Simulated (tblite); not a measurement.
# AlH4Cl: frequency calculation

- system: AlH4Cl
- method: GFN2-xTB harmonic vibrations, gas phase (tblite 0.8.0)

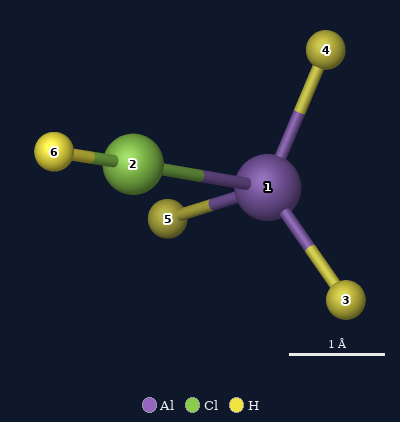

The structure as given in the input (ball-and-stick view, seen at a tilt; atoms are numbered from 1 in the order of the input). Sticks mark near contacts. Bond lengths as drawn: Al–Cl 2.20 Å, Al–H 1.57 Å and Cl–H 1.28 Å.

The input:
```
{"job": {"kind": "ir", "xc": "GFN2-xTB", "basis": "xTB"}, "charge": 0, "multiplicity": 1}
Al    -0.389364     0.025404    -0.052743
Cl     1.752911    -0.266443    -0.436185
H     -0.444431     1.547527    -0.440537
H     -0.367740    -0.361592     1.470935
H     -0.924384    -1.030700    -1.086431
H      3.003569    -0.435217    -0.671375
```

The first line tells a small driver script what to run in tblite; the rest is the geometry in Å.

Machine: 1 CPU thread, shared host.

Launch command:
```bash
OMP_NUM_THREADS=1 python <driver script> task.json out
```

The program's output:
```
mode    cm-1     km/mol
  1     167.6     30.45
  2     169.6     30.30
  3     320.5     16.58
  4     438.3      8.77
  5     443.1      9.12
  6     773.9    251.04
  7     774.4    250.01
  8     776.7    788.86
  9    1675.4    325.64
 10    1677.4    383.30
 11    1678.6     73.18
 12    2411.5    218.43
ZPE 67.631  H(298)-E 83.919  G(298)-E -0.098 kJ/mol  S 281.79 J/(mol K)
```

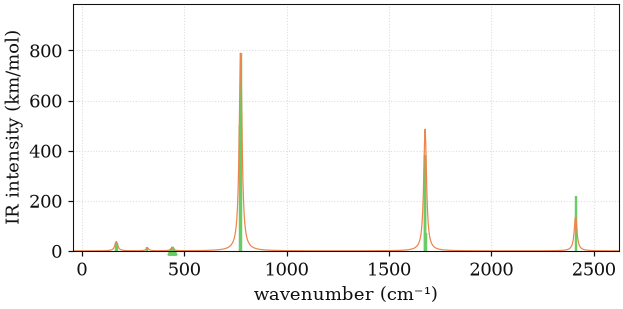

Harmonic infrared spectrum, unscaled: sticks (degenerate modes added up, dark ones marked on the axis) with a Lorentzian envelope of 16 cm⁻¹ full width, scaled to the tallest stick. 12 modes from 168 to 2412 cm⁻¹, none imaginary. The strongest line is at 777 cm⁻¹ (789 km/mol). All modes, in cm⁻¹ (km/mol): 168 (30), 170 (30), 320 (16.6), 438 (8.8), 443 (9.1), 774 (251), 774 (250), 777 (789), 1675 (326), 1677 (383), 1679 (73), 2412 (218).

Key numbers:

| quantity | value |
| --- | --- |
| outcome | converged |
| total energy | −209.0148 eV |
| zero-point energy | 16.1640 kcal/mol |
| peak memory | 0.39 GiB |

Time and hardware: the GFN2-xTB harmonic vibrations run behind this (6 atoms in its input) took 0.14 s of wall time on one thread of AMD EPYC 7B13. The machine was shared, so the time is rough.
